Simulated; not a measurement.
## Generalised stacking fault on (112) of a Nb-Li solid solution (54 atoms): cost and accuracy of settings

One fixed geometry of generalised stacking fault on (112) of a Nb-Li solid solution (54 atoms) is solved on a ladder of settings. A setting counts as converged where the r.m.s. difference of forces stays under 1 % of the r.m.s. force.

Main program and level: unnamed code; Kohn-Sham DFT, PBE, PAW (set soft_2), plane waves.

**1. The structure**

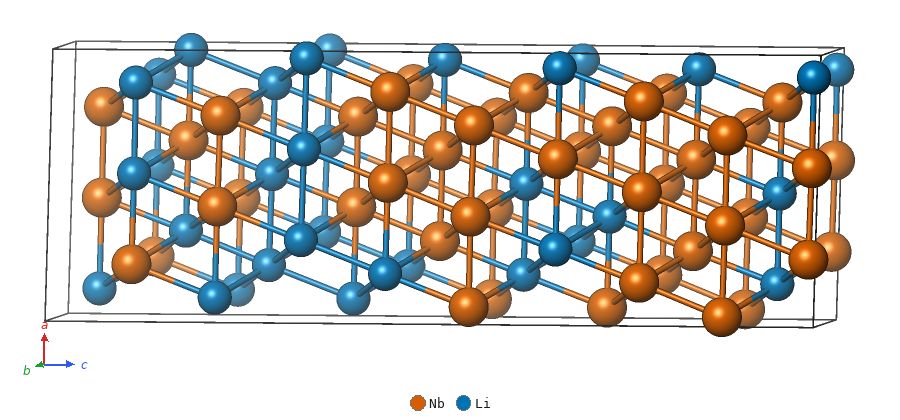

The cell as given, from the side, with the c axis across the page (niobium orange, lithium blue). Some periodic images of atoms are drawn too.

The cell holds 54 atoms: 30 Nb and 24 Li. Cell: a = 8.820 Å, b = 4.801 Å, c = 25.158 Å, α = 90.0°, β = 88.3°, γ = 90.0°. It derives from Nb and Li. Bcc Nb lattice (a = 3.3949 Å, the value set for the mixture), cell with z along [112], 3 x 1 x 3 periods; the third cell vector is tilted by 0.250 of 1/2<111> (its sense, twinning or antitwinning, isn't checked) and lengthened by 0.2 Å, so the cell holds one fault; displaced by a Gaussian of 0.01 Å; 24 of 54 Nb sites given to Li at random (lattice constant by Vegard's rule between Nb and Li).

Before any run, some limits are plain. The cell is under 6 Å thick along one periodic direction, so every atom has periodic images of itself close by, which move with it. The host structure and its lattice constant were typed by rule, without a check against the phase diagram.

**2. Plane-wave single point**

This run is the reference for what follows, at a cutoff of 420 eV.

Contents of input.yaml:

```yaml
crystal:
  lattice:
    - [8.82021, 0.0, 0.0]
    - [0.0, 4.80111, 0.0]
    - [0.73499, 0.0, 25.14732]
  atoms:
    - { symbol: Nb, position: [0.58558, 0.99947, 0.99218] }
    - { symbol: Nb, position: [0.24948, 0.00111, 0.99115] }
    - { symbol: Li, position: [0.91843, 0.00176, 0.9917] }
    - { symbol: Nb, position: [0.77426, 0.49721, 0.05379] }
    - { symbol: Nb, position: [0.44049, 0.50134, 0.05439] }
    - { symbol: Li, position: [0.10728, 0.50079, 0.05474] }
    - { symbol: Li, position: [0.87901, 0.00146, 0.10948] }
    - { symbol: Li, position: [0.54514, 0.00013, 0.11046] }
    - { symbol: Nb, position: [0.21153, 0.99986, 0.11033] }
    - { symbol: Nb, position: [0.65357, 0.49904, 0.16508] }
    - { symbol: Li, position: [0.32209, 0.5014, 0.16508] }
    - { symbol: Li, position: [0.98596, 0.49827, 0.1651] }
    - { symbol: Nb, position: [0.76008, 0.99869, 0.22063] }
    - { symbol: Nb, position: [0.42639, 0.00201, 0.21994] }
    - { symbol: Li, position: [0.09184, 0.99825, 0.21994] }
    - { symbol: Li, position: [0.86634, 0.50004, 0.27551] }
    - { symbol: Li, position: [0.53226, 0.49971, 0.27512] }
    - { symbol: Li, position: [0.19794, 0.50076, 0.27439] }
    - { symbol: Li, position: [0.63891, 0.00071, 0.33064] }
    - { symbol: Li, position: [0.30573, 0.00508, 0.33017] }
    - { symbol: Li, position: [0.97332, 0.99838, 0.3307] }
    - { symbol: Nb, position: [0.74607, 0.50104, 0.38487] }
    - { symbol: Nb, position: [0.41319, 0.49757, 0.3858] }
    - { symbol: Li, position: [0.07746, 0.49898, 0.38556] }
    - { symbol: Nb, position: [0.85265, 0.00098, 0.44071] }
    - { symbol: Nb, position: [0.51846, 0.00081, 0.44102] }
    - { symbol: Li, position: [0.18407, 0.00361, 0.44099] }
    - { symbol: Nb, position: [0.62445, 0.501, 0.49625] }
    - { symbol: Nb, position: [0.29164, 0.4988, 0.49601] }
    - { symbol: Li, position: [0.95739, 0.50142, 0.49596] }
    - { symbol: Nb, position: [0.73199, 0.99869, 0.55094] }
    - { symbol: Nb, position: [0.39708, 0.00473, 0.54988] }
    - { symbol: Nb, position: [0.06502, 0.00037, 0.55086] }
    - { symbol: Nb, position: [0.83858, 0.50211, 0.60604] }
    - { symbol: Li, position: [0.50435, 0.50218, 0.6064] }
    - { symbol: Li, position: [0.17077, 0.50218, 0.60614] }
    - { symbol: Nb, position: [0.61081, 0.99371, 0.6612] }
    - { symbol: Li, position: [0.27891, 0.99922, 0.66148] }
    - { symbol: Li, position: [0.945, 0.00199, 0.66046] }
    - { symbol: Nb, position: [0.71832, 0.49864, 0.71581] }
    - { symbol: Li, position: [0.38664, 0.50163, 0.71604] }
    - { symbol: Nb, position: [0.05254, 0.50192, 0.71598] }
    - { symbol: Nb, position: [0.82558, 0.99908, 0.77107] }
    - { symbol: Nb, position: [0.49205, 0.99828, 0.77183] }
    - { symbol: Nb, position: [0.15946, 0.00102, 0.77176] }
    - { symbol: Nb, position: [0.59846, 0.50165, 0.82658] }
    - { symbol: Nb, position: [0.26245, 0.50277, 0.82574] }
    - { symbol: Li, position: [0.93076, 0.50352, 0.82697] }
    - { symbol: Nb, position: [0.70282, 0.00143, 0.88108] }
    - { symbol: Nb, position: [0.37166, 0.00151, 0.88147] }
    - { symbol: Nb, position: [0.03561, 0.00062, 0.88076] }
    - { symbol: Nb, position: [0.8108, 0.49809, 0.93645] }
    - { symbol: Li, position: [0.47658, 0.50147, 0.93643] }
    - { symbol: Li, position: [0.14418, 0.50072, 0.93671] }
kpoints:
  mp_grid: { grid: [2, 4, 1] }
hamiltonian:
  xc: pbe
scf:
  occupations: { method: fermi_dirac, width: 0.1 }
output:
  forces: true
  stress: true
  populations: intrinsic
  dos:
    method: { smearing: { sigma: 0.15 } }
    de: 0.1
    projected: { site_lists: { Li: [Li], Nb: [Nb] } }
  eigenvalues: true
  write_density: true
  write_potential: true
  volumetric_format: npy
  elf: true
```

Launch:

```sh
$ dft run input.yaml --threads 4 --pin off --max-ram 8192MiB --backend cpu --events-out ev --progress --plain --runs-dir out
```

Numbers of over 12 decimals in the logs are rounded to 6 here.

Log:

```text
Engine: dft, aarch64-unknown-linux-gnu
Pseudopotentials: kind: paw
Pseudopotential: Nb, paw, valence charge 13, recommended cutoff 420 eV (normal), Nb.paw
Pseudopotential: Li, paw, valence charge 3, recommended cutoff 420 eV (normal), Li.paw
[... 5 lines on functional and potentials left out ...]
Crystal: 54 atoms, lattice volume = 1064.908 Å³
Basis set: ecut = 420 eV, 20749 PW (Γ), exchange–correlation on 120×72×360 points (8 copies of the dense FFT grid, shifted against one another)
Bands: 285, of which v1, the nominal top of the filled ones, is band 231 counted from 1 (230 counted from 0)
Symmetry: 1 space group operations
Space group: P1 (ITA 1), of the structure as read, at distance tolerance 1.0e-4 Å
k-points: 6 of 8 (time reversal used)
[... 5 lines on functional and potentials left out ...]
Initial density: superposition of atomic densities (neutral atoms: chi_scale 0, normalization atom), corrected by the library's trained network
Initial wavefunctions: pseudopotential atomic-orbital guess
Functional: x = pbe(κ = 0.804, μ = 0.219515), c = pbe(β = 0.066725)
SCF iter   1: F=—  HF=-141453.996483 eV  |F-HF|=—  |Δ(HF+E_count)|=         —  Δρ=8.81e-3  dr2=3.54e1  ethr=1.77e-3  ⟨swp⟩=10.0  Hψ=8381  notcnv=0
preconditioner: auto → Kerker (q_TF=auto, 2.374 Å⁻¹)  [metal: Δε(μ)=0.008 eV  Ē_g=2.510 eV  σ=0.100 eV  W_gap=0.02  n_scr=234 (ndim 8)  ℏωp=15.0 eV  f_vac=0.000  D(μ)=65.25/eV (n_scr^D=678)]
SCF iter   2: F=—  HF=-141453.841116 eV  |F-HF|=—  |Δ(HF+E_count)|=   1.55e-1  Δρ=3.75e-3  dr2=5.67e0  ethr=1.77e-3  ⟨swp⟩=1.3  Hψ=1970  notcnv=0
SCF iter   3: F=—  HF=-141453.792872 eV  |F-HF|=—  |Δ(HF+E_count)|=   4.82e-2  Δρ=9.24e-4  dr2=3.55e-2  ethr=1.23e-3  ⟨swp⟩=1.0  Hψ=1710  notcnv=0
SCF iter   4: F=—  HF=-141453.791494 eV  |F-HF|=—  |Δ(HF+E_count)|=   1.38e-3  Δρ=3.01e-4  dr2=3.37e-3  ethr=7.68e-6  ⟨swp⟩=2.0  Hψ=1883  notcnv=0
SCF iter   5: F=—  HF=-141453.791299 eV  |F-HF|=—  |Δ(HF+E_count)|=   1.95e-4  Δρ=9.84e-5  dr2=3.90e-4  ethr=7.30e-7  ⟨swp⟩=2.0  Hψ=2110  notcnv=0
SCF iter   6: F=—  HF=-141453.791283 eV  |F-HF|=—  |Δ(HF+E_count)|=   1.62e-5  Δρ=4.15e-5  dr2=7.37e-5  ethr=8.43e-8  ⟨swp⟩=2.0  Hψ=2144  notcnv=0
SCF iter   7: F=—  HF=-141453.791097 eV  |F-HF|=—  |Δ(HF+E_count)|=   1.86e-4  Δρ=1.16e-5  dr2=4.07e-6  ethr=1.60e-8  ⟨swp⟩=2.0  Hψ=2254  notcnv=0
SCF iter   8: F=—  HF=-141453.791096 eV  |F-HF|=—  |Δ(HF+E_count)|=   3.20e-7  Δρ=3.56e-6  dr2=3.78e-7  ethr=8.81e-10  ⟨swp⟩=2.0  Hψ=2349  notcnv=0
SCF iter   9: F=-141453.791096 eV  HF=-141453.791096 eV  |F-HF|=3.18e-8  |Δ(HF+E_count)|=   2.72e-8  Δρ=1.19e-6  dr2=4.47e-8  ethr=2.16e-11  ⟨swp⟩=12.3  Hψ=10385  notcnv=0
SCF 1 converged in 9 iterations: F = -141453.791096 eV  dr2 = 4.47e-8
  greatest PAW one-centre occupation: 1.000 electrons in one spin orbital (limit 2), on the Li atom at site 47 (counted from 0), in its partial waves of l = 0
SCF converged after 9 iterations
Free energy (F): -141453.791096 eV
Harris-Foulkes:  -141453.791096 eV  (|F-HF|=3.18e-8)
Internal energy: -141451.683175 eV  (E = F + TS)
E sigma→0 (E₀):  -141452.737136 eV
Entropy (-TS):   -2.107921 eV (-39.036 meV/atom)
Fermi energy:    9.217201 eV
--- Per-component energies (eV) ---
  E_band       = -6987.998996
  E_kinetic    = 12197.729139
  E_local      = -53616.408534  (includes V_loc(G=0)·N_el)
  E_nonlocal   = 2819.159114
  E_hartree    = 20872.157339
  E_xc         = -5439.438921
  E_vxc        = -6606.959490  (∫ρ·V_xc dr)
  E_paw        = -92704.011718  (= ΣΔE_a)
  E_vpaw       = -3525.824784  (= ΣTr[D̂ρ^β])
  E_aug_tail   = 0.000580  (compensation charges beyond the density's cutoff)
  E_ewald      = -25580.870173
  E_smearing   = -2.107921  (= −TS)
  E_closure    = 0.000000  (closes the sum)
  Σ components = -141453.791096   (vs F -141453.791096, Δ=0.00e0)
--- Forces (eV/Å), atoms counted from 1 ---
  atom   1  Nb     0.10689080     0.02396605     0.21789948
  atom   2  Nb     1.63209862    -0.00654745     0.98100767
  atom   3  Li     0.06867243    -0.04086982     0.20919596
  atom   4  Nb    -2.13869759     0.05419799    -0.71565408
  atom   5  Nb     0.02848677    -0.01354106    -0.26435289
  atom   6  Li    -0.08636535    -0.00574783    -0.19266859
  atom   7  Li    -0.18524456    -0.04053535     0.06452164
  atom   8  Li     0.35337450     0.00101158    -0.02435271
  atom   9  Nb     1.65051830     0.02030238    -1.16748909
  atom  10  Nb    -0.34721838    -0.01128004     0.10830002
  atom  11  Li    -0.20888654    -0.00546206     0.03315006
  atom  12  Li     0.04077462     0.00989651    -0.12508270
  atom  13  Nb    -2.07817884     0.01705707    -1.01848061
  atom  14  Nb     1.82688197    -0.01198346    -1.19672634
[...]
atom  53  Li    -0.23398992    -0.01129492     0.02555664
  atom  54  Li     0.14810340     0.00135992     0.06758797
  max |Σ_I F_I| component: 1.43e-5 eV/Å
--- Stress (GPa, compression-positive) ---
      -11.020503       0.021859       0.047612
        0.021859      -9.947995       0.036647
        0.047612       0.036647     -10.012659
  P = ⅓ Tr σ = -10.3271 GPa (-103.271 kbar)
--- Band table (eV; the first three rows and the last of 6) ---
  k-point 0: bands = ["-45.8518", "-45.8401", "-45.8104", "-45.7167", [... 269 levels ...], "11.0197", "11.0363", "11.1126", "11.1377", "11.1853", "11.2212", "11.2773", "11.3400", "11.3674", "11.3824", "11.4755", "11.5247"]
[...]
--- intrinsic populations: 54 sites ---
  site symbol       q [e]
     0     Nb     13.0781
     1     Nb     13.3212
     2     Li      2.6567
[...]
53     Li      2.6419
  spilling = 0.000000 (of n_electrons = 462.000000)
```

Run time: 91 s. Hardware: 4 threads of Arm Neoverse V2, shared host; peak memory 4.5 GiB.

The column dr2 measures how far the density is from self-consistency, as an energy; F and HF (Harris–Foulkes) agree once it is small.

The run gave:

```yaml
free_energy: -141453.7911 eV
free_energy_per_atom: -2619.5147 eV/atom
scf_cycles: 9
pressure: -10.33 GPa
r_m_s_force_component: 0.5183 eV/Å
longest_force: 2.427 eV/Å
fermi_energy: 9.217 eV
levels_partly_filled_by_over_2_per_cent: 142
```

The r.m.s. force component of 0.52 eV/Å and the pressure of -10 GPa set the scale for the differences below.

**3. Γ point alone**

Dropping to Γ tests how far the cell itself samples the zone.

input.yaml, the sections that differ from step 2:

```yaml
kpoints:
  mp_grid: { grid: [1, 1, 1] }
output:
  forces: true
  stress: true
  populations: true
  dos:
    method: { smearing: { sigma: 0.1 } }
    de: 0.1
    projected: { site_lists: { Li: [Li], Nb: [Nb] } }
  eigenvalues: true
# crystal, hamiltonian, scf: as in step 2
```

Log:

```text
[...]
Crystal: 54 atoms, lattice volume = 1064.908 Å³
Basis set: ecut = 420 eV, 20749 PW (Γ), exchange–correlation on 120×72×360 points (8 copies of the dense FFT grid, shifted against one another)
Bands: 285, of which v1, the nominal top of the filled ones, is band 231 counted from 1 (230 counted from 0)
Symmetry: 1 space group operations
[...]
k-points: 1
[...]
SCF iter   1: F=—  HF=-141466.819110 eV  |F-HF|=—  |Δ(HF+E_count)|=         —  Δρ=1.76e-2  dr2=5.87e1  ethr=1.77e-3  ⟨swp⟩=14.0  Hψ=1596  notcnv=0
[...]
SCF iter  10: F=-141465.559907 eV  HF=-141465.559907 eV  |F-HF|=4.41e-8  |Δ(HF+E_count)|=   1.87e-8  Δρ=1.16e-6  dr2=5.66e-8  ethr=2.16e-11  ⟨swp⟩=7.0  Hψ=993  notcnv=0
SCF 1 converged in 10 iterations: F = -141465.559907 eV  dr2 = 5.66e-8
[...]
SCF converged after 10 iterations
Free energy (F): -141465.559907 eV
[...]
Internal energy: -141463.706948 eV  (E = F + TS)
E sigma→0 (E₀):  -141464.633428 eV
Entropy (-TS):   -1.852959 eV (-34.314 meV/atom)
Fermi energy:    9.290746 eV
[...]
--- Forces (eV/Å), atoms counted from 1 ---
  atom   1  Nb     1.05015815     0.02206582     0.47054912
  atom   2  Nb     1.80968311     0.00624685     1.42334542
  atom   3  Li    -0.28069427    -0.04122831     0.26029199
  atom   4  Nb    -2.37043736     0.05443983    -1.22420991
  atom   5  Nb    -0.96537341    -0.02646757    -0.30894657
  atom   6  Li     0.43389507    -0.00503180    -0.16905826
  atom   7  Li    -0.55068912    -0.04112507    -0.26577990
  atom   8  Li     0.49486076     0.00352885    -0.14933596
  atom   9  Nb     2.02748101     0.02333197    -1.29140994
  atom  10  Nb    -1.65433693    -0.01457735    -0.64982705
  atom  11  Li    -0.12877484    -0.00355451    -0.03549270
  atom  12  Li     0.11501028     0.00907527    -0.11663285
  atom  13  Nb    -0.72223496     0.02610876     0.38429788
  atom  14  Nb     2.13882408    -0.01103250    -1.75187516
[...]
atom  53  Li    -0.29510317    -0.01214780     0.03701675
  atom  54  Li     0.31549153    -0.00033718     0.10140813
  max |Σ_I F_I| component: 4.42e-5 eV/Å
--- Stress (GPa, compression-positive) ---
       -9.627336       0.024536       3.986771
        0.024536     -23.013966       0.045886
        3.986771       0.045886      -5.593842
  P = ⅓ Tr σ = -12.7450 GPa (-127.450 kbar)
--- Band table (eV) ---
[...]
--- Löwdin populations: 54 sites ---
  site symbol       q [e]
     0     Nb     13.0113
     1     Nb     13.2440
     2     Li      2.6341
[...]
53     Li      2.5843
  spilling = 0.008015 (of n_electrons = 462.000000)
```

The job ended after 9.6 s (4 threads; peak memory 1.2 GiB).

Forces differ from the reference by 567 meV/Å r.m.s., 109 % of their size, far over a tolerance of 1 %; the energy by -218 meV/atom and the pressure by -2.4 GPa. The setting is coarser than the default on purpose.

**4. Functional r2SCAN (500 eV)**

The meta-GGA r2SCAN uses the kinetic energy density as well as the density and its gradient. Besides, the cutoff goes from 420 to 500 eV.

This step: Kohn-Sham DFT, r2SCAN, PAW (set soft_2), plane waves.

input.yaml, the sections that differ from step 3:

```yaml
kpoints:
  mp_grid: { grid: [2, 4, 1] }
hamiltonian:
  xc: r2scan
output:
  forces: true
  stress: true
  populations: true
  dos:
    method: { smearing: { sigma: 0.08 } }
    de: 0.1
    projected: { site_lists: { Li: [Li], Nb: [Nb] } }
  eigenvalues: true
# crystal, scf: as in step 3
```

Log:

```text
[...]
Crystal: 54 atoms, lattice volume = 1064.908 Å³
Basis set: ecut = 500 eV, 27065 PW (Γ), exchange–correlation on 288×144×768 points (64 copies of the dense FFT grid, shifted against one another)
Bands: 285, of which v1, the nominal top of the filled ones, is band 231 counted from 1 (230 counted from 0)
Symmetry: 1 space group operations
[...]
k-points: 6 of 8 (time reversal used)
[...]
SCF iter   1: F=—  HF=-141801.899090 eV  |F-HF|=—  |Δ(HF+E_count)|=         —  Δρ=1.11e-2  dr2=3.64e1  dr2_τ=4.41e-1  ethr=1.77e-3  ⟨swp⟩=10.2  Hψ=7789  notcnv=0
[...]
SCF iter  16: F=—  HF=-141801.961927 eV  |F-HF|=—  |Δ(HF+E_count)|=   4.88e-8  Δρ=1.61e-6  dr2=1.53e-7  dr2_τ=7.30e-9  ethr=2.16e-11  ⟨swp⟩=5.3  Hψ=4937  notcnv=0
SCF iter  17: F=-141801.961927 eV  HF=-141801.961927 eV  |F-HF|=6.38e-8  |Δ(HF+E_count)|=   1.28e-9  Δρ=1.06e-6  dr2=7.19e-8  dr2_τ=2.85e-9  ethr=2.16e-11  ⟨swp⟩=2.0  Hψ=4166  notcnv=0
SCF 1 converged in 17 iterations: F = -141801.961927 eV  dr2 = 7.19e-8
[...]
SCF converged after 17 iterations
Free energy (F): -141801.961927 eV
[...]
Internal energy: -141800.002056 eV  (E = F + TS)
E sigma→0 (E₀):  -141800.981992 eV
Entropy (-TS):   -1.959871 eV (-36.294 meV/atom)
Fermi energy:    9.200771 eV
[...]
Σ components = -141801.961927   (vs F -141801.961927, Δ=0.00e0)
--- Forces (eV/Å), atoms counted from 1 ---
  atom   1  Nb     0.13398578     0.02647250     0.22121848
  atom   2  Nb     1.66828535    -0.00690944     1.02246194
  atom   3  Li     0.07201727    -0.04198248     0.20363523
  atom   4  Nb    -2.18413168     0.05269550    -0.73533130
[...]
atom  54  Li     0.15598067     0.00124650     0.08003781
  max |Σ_I F_I| component: 1.90e-5 eV/Å
--- Stress (GPa, compression-positive) ---
      -11.589792       0.022560       0.096240
        0.022560     -10.548143       0.040237
        0.096240       0.040237     -10.496967
  P = ⅓ Tr σ = -10.8783 GPa (-108.783 kbar)
--- Band table (eV; the first three rows and the last of 6) ---
[...]
--- Löwdin populations: 54 sites ---
  site symbol       q [e]
     0     Nb     12.9620
     1     Nb     13.1703
     2     Li      2.6546
[...]
53     Li      2.6416
  spilling = 0.008946 (of n_electrons = 462.000000)
```

Elapsed: 3.3 min, on 4 threads; peak memory 5.7 GiB; 13 min of CPU time.

The program notes that it cut back its work space to fit the memory limit.

Forces differ from the reference by 38 meV/Å r.m.s., 7.4 % of their size; the pressure by -0.55 GPa. It took 3.3 min and 17 cycles; the reference's time can't be set against it, since the two runs asked for unlike analyses.

**5. Accuracy high**

The program's preset is set to high. The cutoff stays at 420 eV, so this doesn't test the plane-wave basis.

This step: Kohn-Sham DFT, PBE, PAW (set soft_2), plane waves.

input.yaml, the sections that differ from step 4:

```yaml
hamiltonian:
  xc: pbe
output:
  forces: true
  stress: true
  populations: true
  dos:
    method: { smearing: { sigma: 0.15 } }
    de: 0.1
    projected: { site_lists: { Li: [Li], Nb: [Nb] } }
  eigenvalues: true
accuracy: high
# crystal, kpoints, scf: as in step 4
```

Log:

```text
[...]
Crystal: 54 atoms, lattice volume = 1064.908 Å³
Basis set: ecut = 420 eV, 20749 PW (Γ), exchange–correlation on 144×80×384 points (8 copies of the dense FFT grid, shifted against one another)
Bands: 285, of which v1, the nominal top of the filled ones, is band 231 counted from 1 (230 counted from 0)
Symmetry: 1 space group operations
[...]
k-points: 6 of 8 (time reversal used)
[...]
SCF iter   1: F=—  HF=-141453.996108 eV  |F-HF|=—  |Δ(HF+E_count)|=         —  Δρ=8.80e-3  dr2=3.54e1  ethr=1.77e-3  ⟨swp⟩=10.0  Hψ=8379  notcnv=0
[...]
SCF iter  10: F=—  HF=-141453.791096 eV  |F-HF|=—  |Δ(HF+E_count)|=   3.32e-9  Δρ=3.65e-7  dr2=3.36e-9  ethr=9.66e-12  ⟨swp⟩=2.2  Hψ=2313  notcnv=0
SCF iter  11: F=-141453.791096 eV  HF=-141453.791096 eV  |F-HF|=2.04e-10  |Δ(HF+E_count)|=  2.62e-10  Δρ=1.45e-7  dr2=4.88e-10  ethr=1.00e-12  ⟨swp⟩=3.3  Hψ=4563  notcnv=0
SCF 1 converged in 11 iterations: F = -141453.791096 eV  dr2 = 4.88e-10
[...]
SCF converged after 11 iterations
Free energy (F): -141453.791096 eV
[...]
Internal energy: -141451.683175 eV  (E = F + TS)
E sigma→0 (E₀):  -141452.737136 eV
Entropy (-TS):   -2.107921 eV (-39.036 meV/atom)
Fermi energy:    9.217201 eV
[...]
Σ components = -141453.791096   (vs F -141453.791096, Δ=0.00e0)
--- Forces (eV/Å), atoms counted from 1 ---
  atom   1  Nb     0.10688778     0.02396602     0.21788060
  atom   2  Nb     1.63209815    -0.00654741     0.98100168
  atom   3  Li     0.06867911    -0.04086983     0.20920373
  atom   4  Nb    -2.13870896     0.05419812    -0.71563426
[...]
atom  54  Li     0.14811334     0.00135987     0.06760572
  max |Σ_I F_I| component: 5.64e-6 eV/Å
--- Stress (GPa, compression-positive) ---
      -11.020496       0.021858       0.047612
        0.021858      -9.947992       0.036647
        0.047612       0.036647     -10.012655
  P = ⅓ Tr σ = -10.3270 GPa (-103.270 kbar)
--- Band table (eV; the first three rows and the last of 6) ---
[...]
--- Löwdin populations: 54 sites ---
  site symbol       q [e]
     0     Nb     12.9886
     1     Nb     13.1983
     2     Li      2.6341
[...]
53     Li      2.6240
  spilling = 0.008393 (of n_electrons = 462.000000)
```

It took 94 s on 4 threads; peak memory 4.6 GiB.

Forces differ from the reference by 0.009 meV/Å r.m.s., 0.0016 % of their size, well within a tolerance of 1 %.

[end of part 1 of 2]

[Logs are printed without paths, hosts, clocks, repeated set-up lines and the standing remarks that a program may print on its own settings, such as how far it seeks lower states.]

[Hosts, paths, dates, database ids (printed as entryN), source tags and the programs' standing remarks are cut or masked in the printed files.]
